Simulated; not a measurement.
# Which axis? Three views of KLaSe₂

KLaSe₂ (space group P4̄m2, No. 115), a = 4.667 Å and c = 7.676 Å. This is the relaxed structure, by PBEsol.

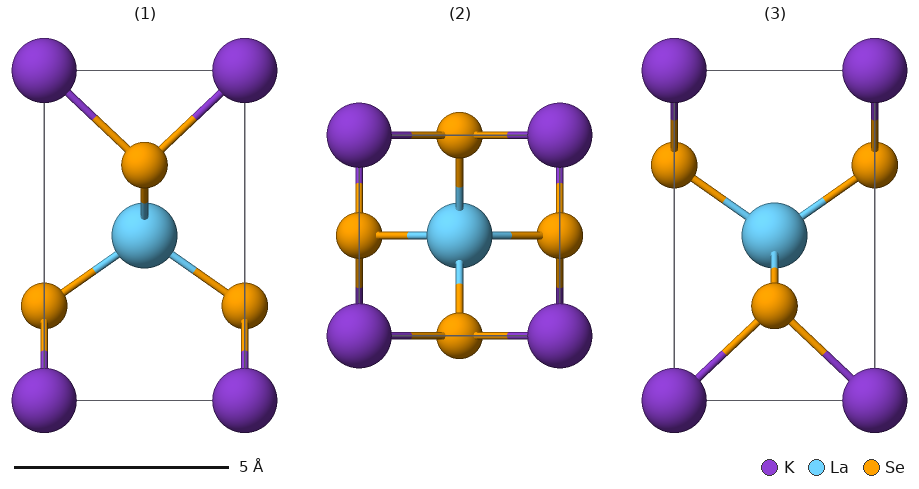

**Which panel looks down c?** Panel (2). Down c the outline of a tetragonal cell is a square, 4.67 Å on a side. The other two show rectangles of 4.67 by 7.68 Å.

Atoms that lie behind one another merge in such a view: the 13 balls drawn show at 8 places down a, 8 places down b and 9 places down c.

The structure was constructed for the calculation and doesn't come from an experiment.

Cost of the run (cell relaxation, PBEsol, KLaSe2, 4 atoms, k-mesh 6×6×4, cutoff 420 eV): 9.8 s of wall time on 4 threads of Arm Neoverse V1, shared host.
